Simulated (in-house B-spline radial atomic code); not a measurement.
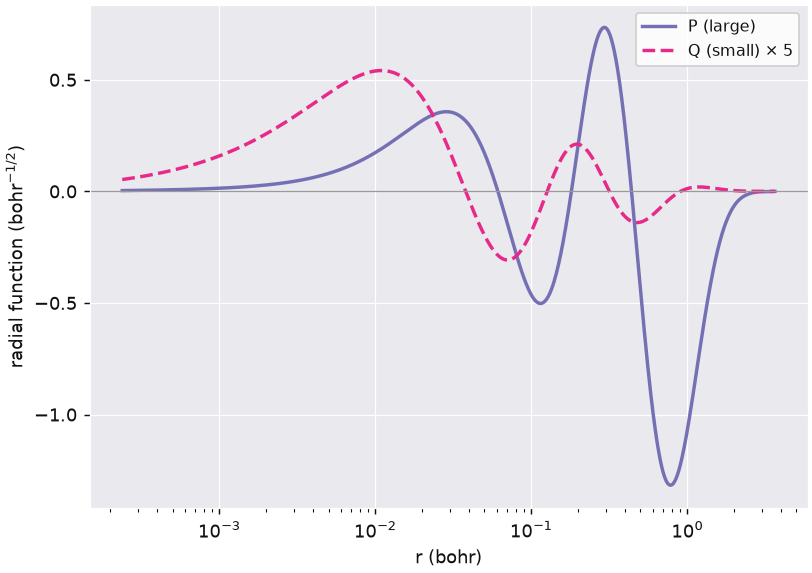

The polonium ion Po¹¹⁺; electrons: [Xe] 4f14 5d5 (open shells shared over both j by 2j + 1). All numbers are computed, not measured: Dirac-Hartree-Fock, average of configuration, Fermi nucleus, basis-set limit (an in-house B-spline radial code).

The plot shows the large and small radial components of the 5p1/2 spinor.

Q: What does the plot show?

Answer: The spinor has κ = 1: the large component has l = 1 and 3 radial nodes (r = 0.0610, 0.180 and 0.438 bohr), the small one has l = 0. The small component carries 0.073 % of the norm; ⟨r⟩ = 0.836 bohr and the eigenvalue is −320.0 eV.

A run of the calculation behind this took 1 s (wall time) on one thread (processor not recorded).
